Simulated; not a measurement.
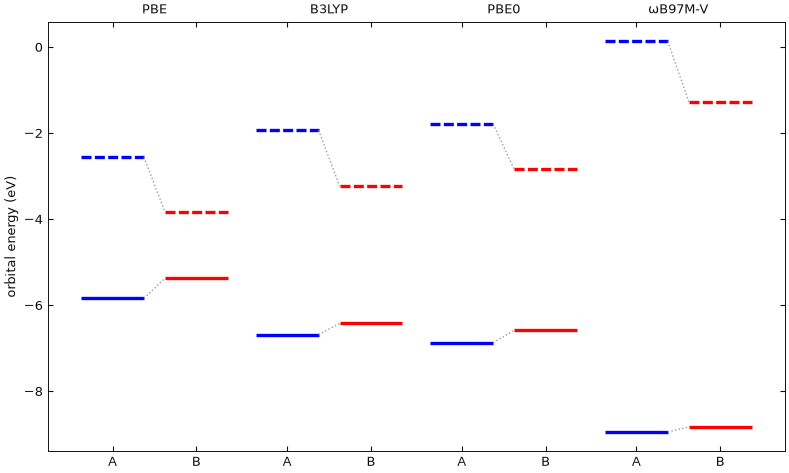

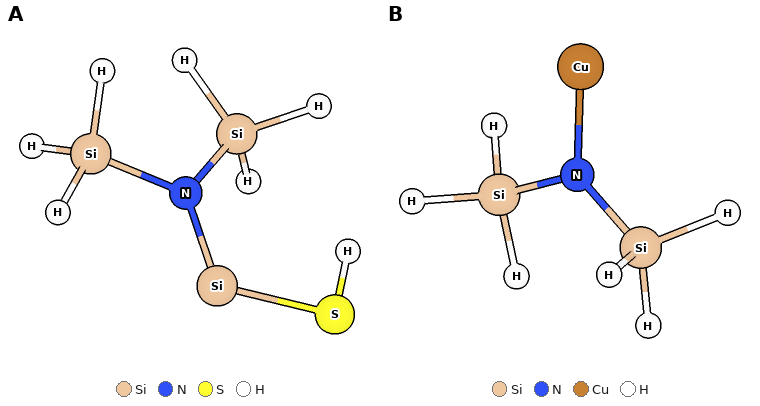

One change: A, Si₃NH₇S (SMILES [SiH3]N([SiH3])[Si]S), becomes B, CuSi₂NH₆ (SMILES [SiH3][N]([SiH3])[Cu]). SiHS (bound through Si) on N is replaced by Cu. HOMO (solid) and LUMO (dashed) computed in def2-TZVPP at PBE0-D4/def2-TZVP geometries, both minima by their frequencies, gas phase. Empty levels above zero depend strongly on the basis.

What does the change do to HOMO and LUMO?

Answer. PBE: the HOMO rises by 0.47 eV, the LUMO falls by 1.27 eV, and the separation goes from 3.28 to 1.55 eV. B3LYP: the HOMO rises by 0.26 eV, the LUMO falls by 1.30 eV, and the separation goes from 4.75 to 3.19 eV. PBE0: the HOMO rises by 0.29 eV, the LUMO falls by 1.05 eV, and the separation goes from 5.08 to 3.74 eV. ωB97M-V: the HOMO rises by 0.12 eV, the LUMO falls by 1.40 eV, and the separation goes from 9.08 to 7.55 eV.

Do the functionals agree on the effect?

Answer. They agree on the direction for both levels; the HOMO shift lies between 0.12 and 0.47 eV and the LUMO shift between −1.40 and −1.05 eV, while the separations themselves differ by up to 6.0 eV between functionals.

Note: one conformer of each flexible molecule.
